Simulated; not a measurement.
```xyz
8

H    -0.4058   -1.8669    0.3726
N    -0.3478   -1.1726   -0.3507
C    -0.0433    0.0827    0.0822
O     0.2867    0.8636   -0.9797
N    -0.1114    0.4135    1.3046
H     0.0450   -1.4614   -1.2288
H     0.5015    1.7425   -0.6559
H     0.0750    1.3985    1.4556
```

The reactant side of a reaction path; geometry: PBE0-D4/def2-TZVP.

Theory: RKS PBE0-D4/def2-TZVPP.

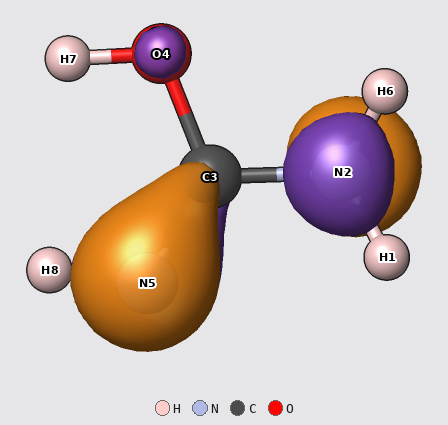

CH$_{4}$N$_{2}$O. The HOMO at ±0.2 Å⁻³ᐟ² (orange and purple are the two phases), seen across its widest extent.

Where does this orbital lie, and at what energy?

Its weight (Hirshfeld) is mainly on N5 (about 45 %), N2 (about 30 %) and C3 (about 15 %); largely a combination of lone pairs on N5 and N2. Its energy is −7.03 eV.

Run time: the PBE0-D4/def2-TZVPP run behind this (8 atoms in its input) took 2.2 s of wall time on 2 threads of Arm Neoverse V1. The host was shared with other jobs. The program was a development build.
